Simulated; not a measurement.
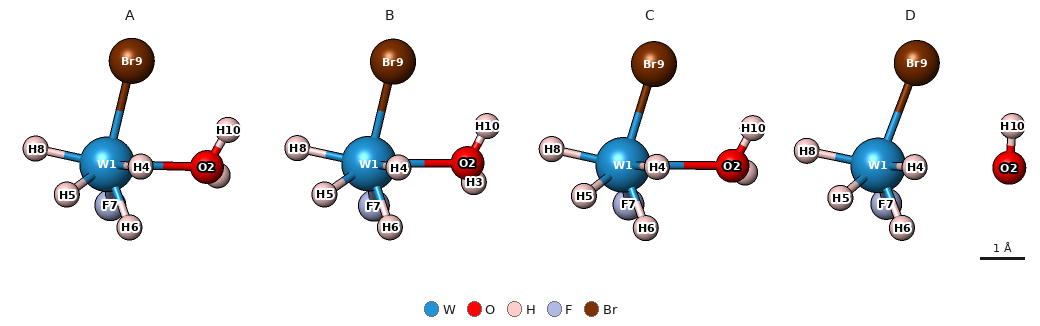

4 geometries from one relaxation of WH$_{6}$OBrF, in shuffled order. Style: ball-and-stick. Shown at a tilt.

The run was meant to prepare an end point of a later path (reaction) calculation, from a guessed geometry; whether the relaxed structure still is that end point isn't judged here.

Level of theory: RKS r2SCANh-D4/def2-SVP. Set-up: no spin polarisation; force threshold 0.03 eV/Å; at most 50 steps.

Question: Put them in the order of the run, from the start to the converged end.

Answer: D, C, A, B. They are steps 0, 2, 3, 10, at +10.8 kcal/mol, +4.68 kcal/mol, +1.78 kcal/mol relative to the last. The atom that moves furthest after the best rigid fit is O2 (0.52 Å). By element the largest moves are O 0.52 Å, H 0.47 Å, Br 0.27 Å, W 0.26 Å, F 0.18 Å. Near-neighbour distances that change, for instance: W1–O2 3.123 → 2.362 Å, W1–H3 3.454 → 2.869 Å, W1–H10 3.282 → 2.935 Å, W1–Br9 2.536 → 2.468 Å. New bonds form, among them: W1–O2 (3.12 → 2.36 Å). Among the angles between lasting bonds that change: F7–W1–Br9 118.4° → 130.3°, H5–W1–Br9 123.3° → 114.7°, H8–W1–Br9 98.9° → 91.5°. The energy falls by 10.8 kcal/mol in 9 accepted moves (10 points after the start). The largest force component goes from 0.85 to 0.012 eV/Å. The line search rejected the trial step at point 6 of the run, counted from 0. The run took 43 s on 4 threads of Arm Neoverse V2 (shared host), peak memory 0.36 GiB.

Limits of the set-up: the start holds two separate molecules, 2.8 Å apart at their closest, whose relative position is a soft coordinate.
